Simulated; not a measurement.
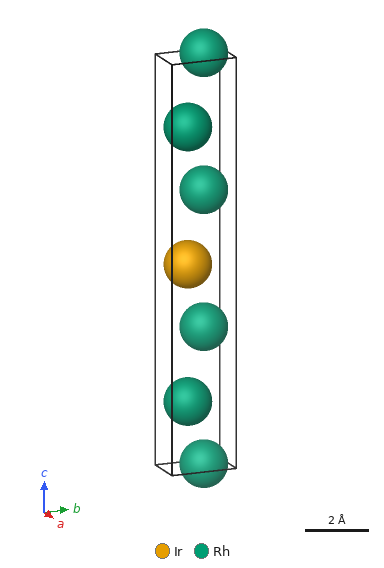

The structure above is drawn in spheres-only style and viewed slightly off an axis. One conventional unit cell is framed, with atoms on its boundary repeated.

IrRh5, space group P-6m2 (No. 187), a = 2.728 Å, b = 2.728 Å, c = 13.191 Å, α = 90.00°, β = 90.00°, γ = 120.00°. The starting point was a structure type filled with these elements by a generator (whether the compound takes this form wasn't checked). Earlier steps of the study, as a rule a relaxation of our own, may have changed the cell and positions, so they can lie some per cent off the listed ones. The program was used for an electronic-structure calculation on it.

This one geometry was computed with an electronic-structure code (DFT, plane waves, PAW) at three levels of theory: PBE, r2SCAN and PBE with spin-orbit coupling.

Which level gives the highest pressure at this volume, and what does that say about its equilibrium volume?

Answer. Highest: PBE (0.0 GPa) and PBE with spin-orbit coupling (0.3 GPa), which points to the largest equilibrium volume. Lowest, with the smallest volume: r2SCAN (-6.5 GPa). Levels within 0.5 GPa of each other can't be told apart.

How does the band gap change with the level of theory?

Answer. All levels give a metal.

Collect the results in a table.

Answer.
| level | cutoff (eV) | k-mesh of the run's cell | gap (eV) | pressure (GPa) |
| --- | --- | --- | --- | --- |
| PBE | 420 | 18×18×4 | metal | 0.0 |
| r2SCAN | 500 | 18×18×4 | metal | -6.5 |
| PBE with spin-orbit coupling | 420 | 18×18×4 | metal | 0.3 |

Gaps are taken on the k-mesh, the band path or extra points of each run.

Wall time of the runs with 6 atoms in the input: PBE single point, 28 s; r2SCAN single point, 50 s; PBE single point with spin-orbit coupling, 2 min. They ran on 4 threads of Intel Xeon 6975P-C (Granite Rapids). Launch command: `dft run input.yaml --threads 4 --pin off --max-ram 8192MiB --backend cpu --events-out ev --progress --plain --runs-dir out`. Each time covers all that its run computed. The hosts were shared with other jobs. The program was a development build.
